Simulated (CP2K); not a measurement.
# The C K edge of cyanooxirane in the gas phase

Cyanooxirane (C₃H₃NO) as a free molecule: its C 1s excitations, computed by linear-response time-dependent DFT in CP2K (PBE with 45 % exact exchange, aug-cc-pVDZ basis) at a relaxed geometry; the core level is corrected by the GW2X method. Each line is drawn as a Gaussian of 0.5 eV full width. Dashed lines mark the ionisation thresholds.

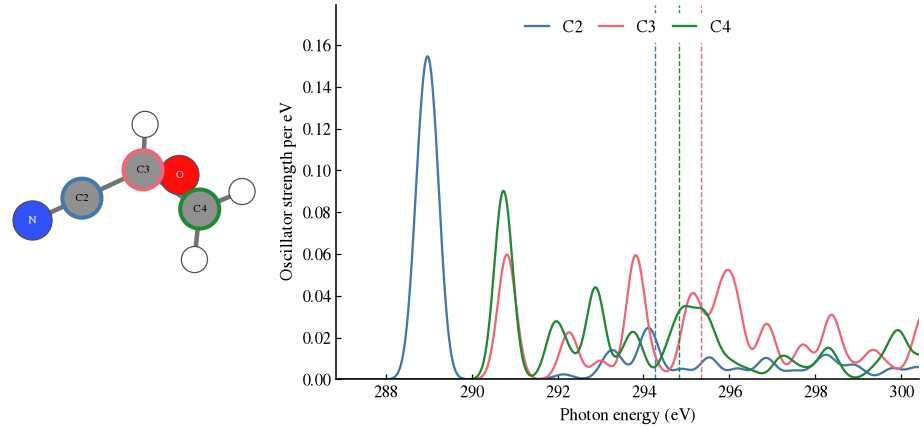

The first maxima lie at 289.0 eV for C2 (bonded to C and N), 290.7 eV for C4 (bonded to C, O and two H) and 290.8 eV for C3 (bonded to two C, O and H). The level of C3 is the deepest: its ionisation energy, 295.3 eV, exceeds that of C2 by 1.1 eV. C 1s lines computed in this way lie anywhere from about right to 2.5 eV too high, depending on the molecule; vibrations are left out. Lines above the threshold stand for a continuum and depend on the basis set.

Run time: 21 s on 2 threads of Arm Neoverse V2, shared host (CP2K, core-level spectrum, PBEh(45%), all-electron, C3H3NO, 8 atoms, basis aug-cc-pVDZ).
